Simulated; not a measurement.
# GeH2ClF: geometry relaxation

System: GeH2ClF.
Method: RHF/def2-SVP.

It belongs to a series of runs on one base structure; here: start relaxed. Figures and captions count atoms from 1; the log counts them from 0 in places.

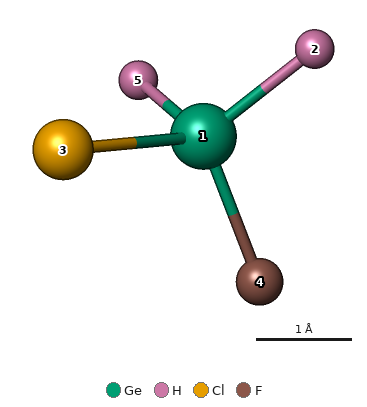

The structure as given in the input (ball-and-stick view, seen at a tilt; atoms are numbered from 1 in the order of the input). Sticks mark near contacts.

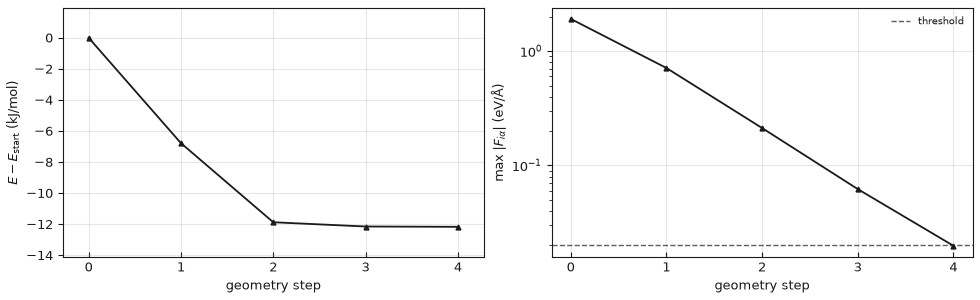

Progress of the relaxation, step by step (the first geometry is step 0 here and step 1 in the log).

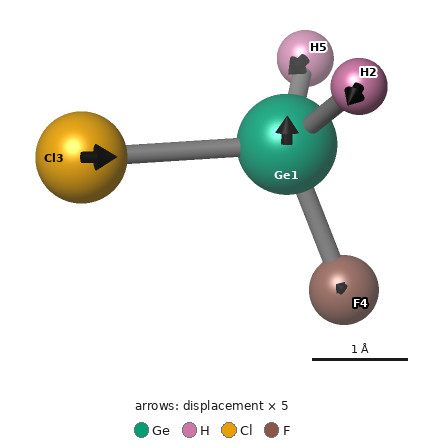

The starting structure with the displacements as black arrows, magnified 5 times (ball-and-stick view, seen at a tilt). The two geometries are laid on each other by the best rigid fit. The atom that moves furthest after the best rigid fit is Cl3 (0.078 Å). Largest moves by element: Cl 0.078 Å, Ge 0.062 Å, H 0.055 Å, F 0.022 Å. Distances before and after: Ge1–Cl3 2.220 → 2.146 Å, Ge1–F4 1.679 → 1.718 Å, Ge1–H2 1.550 → 1.517 Å. Among the angles that change: H2–Ge1–H5 109.5° → 116.8°, Cl3–Ge1–F4 109.5° → 106.6°, H2–Ge1–F4 109.5° → 107.3°. Over 4 geometry steps the energy falls by 12.2 kJ/mol. Largest force component: 1.9 eV/Å at the start, 0.02 eV/Å at the end. (Atoms are counted from 1 in the order of the input.)

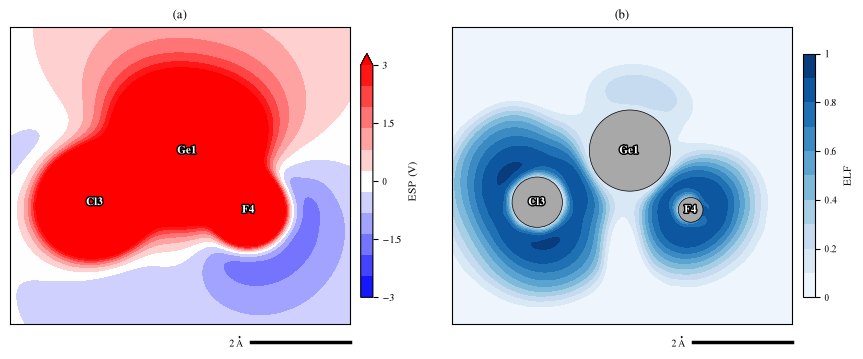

(a) electrostatic potential; (b) electron localisation function on the plane of atoms Cl3, Ge1 and F4. Grey discs, where drawn, cover atomic cores. Ge–F (1.72 Å): the ELF peaks at about 0.80 in the valence shell of F, 0.5 Å from its nucleus, and is about 0.20 at the midpoint. Ge–Cl (2.15 Å): the ELF peaks at about 0.85 in the valence shell of Cl, 0.8 Å from its nucleus, and is about 0.70 at the midpoint.

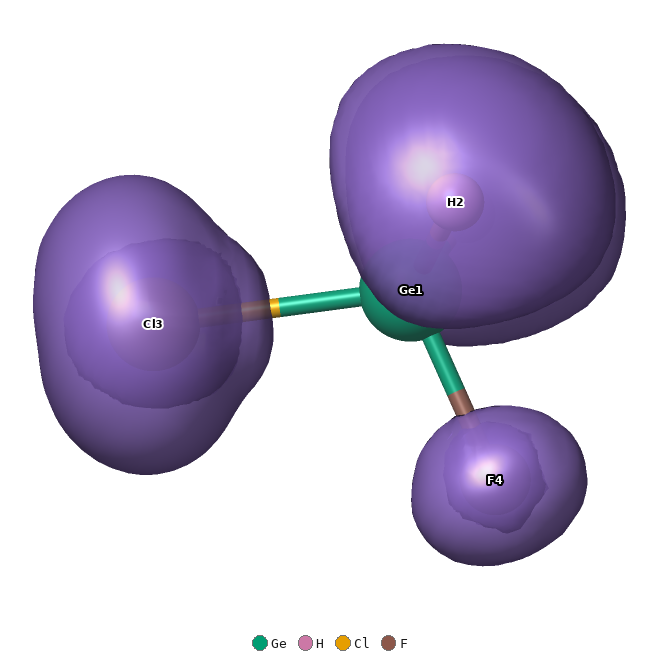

Isosurface of the electron localisation function at 0.8 (purple), seen face on. Only the valence region is drawn (cores and ρ < 0.01 e/Å³ removed). Values along some short contacts: Ge–F (1.72 Å): the ELF peaks at about 0.80 in the valence shell of F, 0.5 Å from its nucleus, and is about 0.20 at the midpoint. Ge–Cl (2.15 Å): the ELF peaks at about 0.85 in the valence shell of Cl, 0.8 Å from its nucleus, and is about 0.70 at the midpoint.

These pictures come from the run below.

Input:
```yaml
crystal:
  periodic: [false, false, false]
  atoms:
    - { symbol: Ge, position_ang: [0.0, 0.0, 0.0] }
    - { symbol: H, position_ang: [0.0, 0.0, 1.55] }
    - { symbol: Cl, position_ang: [2.0935, 0.0, -0.7393] }
    - { symbol: F, position_ang: [-0.7913, 1.3709, -0.5594] }
    - { symbol: H, position_ang: [-0.73, -1.2648, -0.5162] }
basis:
  gaussian: { orbitals: def2-SVP }
hamiltonian:
  xc: hf
relax:
  f_tol: 0.02
  max_steps: 40
output:
  orbitals: {}
```

Launched with:
```bash
dft run input.yaml --threads 1 --pin off --max-ram 2048MiB --backend cpu --events-out ev --progress --plain --runs-dir out
```

The program's output:
```
The last accepted step is kept in [file] (removed where the run ends without a failure and the disk answers)
Engine: dft, aarch64-unknown-linux-gnu
Functional definition: HF
  exchange = exact_x
  correlation = 0
757 factors; integrals over basis functions are off by at most 3.0e-4 eV
mean field evaluation 1: about -71701.6314 eV, gradient 2.8e1 eV
mean field evaluation 2: about -71701.6554 eV, gradient 2.8e1 eV
mean field evaluation 4: about -71703.3581 eV, gradient 1.8e0 eV
mean field evaluation 8: about -71703.3735 eV, gradient 8.8e-5 eV
mean field -71703.37348830 eV, -2635.0503734027 hartree, gradient 2.8e-5 eV, S^2 0.000000; 0 other end points of the search recorded, 0 dependent functions left out
the calculation of the forces begins
reference -71703.37348830 eV, -2635.0503734027 hartree; 30, 30 occupied and 44, 44 virtual orbitals, 757 factors
relax step   1: F+E_penalty+E_count = -71703.37348830 eV  Δ(F+E_penalty+E_count) = +0.000e0 eV  max|allowed force component| = 1.914e0 eV/Å  Δτ_max = 0.0000 Å  (33 SCF iters, accepted)
these checks for a lower state are left out or cut short: starts, cluster_reference, orbital_swaps, neighbouring_geometries, increment
757 factors; integrals over basis functions are off by at most 2.9e-4 eV
mean field evaluation 16: about -71703.4438 eV, gradient 2.7e-3 eV
mean field -71703.44380057 eV, -2635.0529573309 hartree, gradient 3.9e-5 eV, S^2 0.000000; 0 other end points of the search recorded, 0 dependent functions left out
the calculation of the forces begins
reference -71703.44380057 eV, -2635.0529573309 hartree; 30, 30 occupied and 44, 44 virtual orbitals, 757 factors
relax step   2: F+E_penalty+E_count = -71703.44380057 eV  Δ(F+E_penalty+E_count) = -7.031e-2 eV  max|allowed force component| = 7.123e-1 eV/Å  Δτ_max = 0.1290 Å  (33 SCF iters, accepted)
these checks for a lower state are left out or cut short: starts, cluster_reference, orbital_swaps, neighbouring_geometries, increment
757 factors; integrals over basis functions are off by at most 2.9e-4 eV
mean field -71703.49655338 eV, -2635.0548959610 hartree, gradient 3.9e-5 eV, S^2 0.000000; 0 other end points of the search recorded, 0 dependent functions left out
the calculation of the forces begins
reference -71703.49655338 eV, -2635.0548959610 hartree; 30, 30 occupied and 44, 44 virtual orbitals, 757 factors
relax step   3: F+E_penalty+E_count = -71703.49655338 eV  Δ(F+E_penalty+E_count) = -5.275e-2 eV  max|allowed force component| = 2.126e-1 eV/Å  Δτ_max = 0.0585 Å  (32 SCF iters, accepted)
these checks for a lower state are left out or cut short: starts, cluster_reference, orbital_swaps, neighbouring_geometries, increment
757 factors; integrals over basis functions are off by at most 2.8e-4 eV
mean field evaluation 32: about -71703.4994 eV, gradient 4.0e-5 eV
mean field -71703.49939922 eV, -2635.0550005439 hartree, gradient 4.0e-5 eV, S^2 0.000000; 0 other end points of the search recorded, 0 dependent functions left out
the calculation of the forces begins
reference -71703.49939922 eV, -2635.0550005439 hartree; 30, 30 occupied and 44, 44 virtual orbitals, 757 factors
relax step   4: F+E_penalty+E_count = -71703.49939922 eV  Δ(F+E_penalty+E_count) = -2.846e-3 eV  max|allowed force component| = 6.219e-2 eV/Å  Δτ_max = 0.0106 Å  (35 SCF iters, accepted)
these checks for a lower state are left out or cut short: starts, cluster_reference, orbital_swaps, neighbouring_geometries, increment
757 factors; integrals over basis functions are off by at most 2.8e-4 eV
mean field -71703.49961428 eV, -2635.0550084470 hartree, gradient 2.0e-5 eV, S^2 0.000000; 0 other end points of the search recorded, 0 dependent functions left out
the calculation of the forces begins
reference -71703.49961428 eV, -2635.0550084470 hartree; 30, 30 occupied and 44, 44 virtual orbitals, 757 factors
relax step   5: F+E_penalty+E_count = -71703.49961428 eV  Δ(F+E_penalty+E_count) = -2.151e-4 eV  max|allowed force component| = 1.986e-2 eV/Å  Δτ_max = 0.0045 Å  (25 SCF iters, accepted)
757 factors; integrals over basis functions are off by at most 2.8e-4 eV
mean field -71703.49961428 eV, -2635.0550084470 hartree, gradient 2.0e-5 eV, S^2 0.000000; 1 other end points of the search recorded, 0 dependent functions left out
the calculation of the forces begins
reference -71703.49961428 eV, -2635.0550084470 hartree; 30, 30 occupied and 44, 44 virtual orbitals, 757 factors
Total energy: -71703.49961428 eV, -2635.0550084470 hartree
Atom 0 at     0.007291    -0.053046     0.030355 Å, force     0.011809     0.019858    -0.016328 eV/Å
Atom 1 at     0.031918     0.044486     1.543814 Å, force    -0.003646    -0.004808     0.007068 eV/Å
Atom 2 at     2.019222     0.002454    -0.714556 Å, force    -0.007955     0.000246     0.002658 eV/Å
Atom 3 at    -0.772742     1.359361    -0.558830 Å, force     0.004770    -0.008169     0.003317 eV/Å
Atom 4 at    -0.713489    -1.247154    -0.565683 Å, force    -0.004979    -0.007126     0.003285 eV/Å
Dipole moment:    -0.158243    -0.416361     0.310853 e Å
```

Trajectory as extended XYZ (Å, eV, eV/Å), 5 frames, from step=1 to step=5:
```
5
Properties=species:S:1:pos:R:3:forces:R:3 step=1 energy=-71703.37349
Ge    0.0000    0.0000    0.0000    1.1713  -1.9142   0.7800
H     0.0000    0.0000    1.5500    0.1454   0.2724  -0.5658
Cl    2.0935    0.0000   -0.7393   -1.2003   0.1088   0.3564
F    -0.7913    1.3709   -0.5594   -0.4170   0.9915  -0.4606
H    -0.7300   -1.2648   -0.5162    0.3007   0.5414  -0.1100
5
Properties=species:S:1:pos:R:3:forces:R:3 step=2 energy=-71703.44380
Ge   -0.0367   -0.0690    0.0558    0.7123  -0.3100  -0.0656
H     0.0675    0.0699    1.5752   -0.2951  -0.1573  -0.2464
Cl    1.9700    0.0203   -0.7082    0.1873  -0.1231   0.0098
F    -0.7229    1.3553   -0.5739   -0.5206   0.3811  -0.0490
H    -0.7057   -1.2703   -0.6137   -0.0839   0.2093   0.3512
5
Properties=species:S:1:pos:R:3:forces:R:3 step=3 energy=-71703.49655
Ge   -0.0017   -0.0506    0.0320    0.2126  -0.0821  -0.0246
H     0.0413    0.0510    1.5511   -0.0592  -0.0259  -0.1254
Cl    2.0224   -0.0037   -0.7119   -0.1694   0.0150   0.0507
F    -0.7789    1.3619   -0.5582   -0.0010  -0.0132   0.0084
H    -0.7110   -1.2525   -0.5778    0.0170   0.1063   0.0908
5
Properties=species:S:1:pos:R:3:forces:R:3 step=4 energy=-71703.49940
Ge    0.0057   -0.0520    0.0303    0.0622  -0.0130  -0.0141
H     0.0346    0.0471    1.5438   -0.0146  -0.0111   0.0001
Cl    2.0207   -0.0011   -0.7129   -0.0414   0.0109   0.0080
F    -0.7768    1.3588   -0.5570    0.0028   0.0145  -0.0099
H    -0.7120   -1.2467   -0.5691   -0.0090  -0.0013   0.0159
5
Properties=species:S:1:pos:R:3:forces:R:3 step=5 energy=-71703.49961
Ge    0.0073   -0.0530    0.0304    0.0118   0.0199  -0.0163
H     0.0319    0.0445    1.5438   -0.0036  -0.0048   0.0071
Cl    2.0192    0.0025   -0.7146   -0.0080   0.0002   0.0027
F    -0.7727    1.3594   -0.5588    0.0048  -0.0082   0.0033
H    -0.7135   -1.2472   -0.5657   -0.0050  -0.0071   0.0033
```

Summary:

```csv
quantity,value
outcome,converged
total energy,−71703.4996 eV
mean-field energy,−71703.4996 eV
largest force (length of the vector) at the end,0.028 eV/Å
hardware,"1 thread of Arm Neoverse V2, 24 GiB of memory available, shared host"
wall time,7.3 s
peak memory,0.13 GiB
```
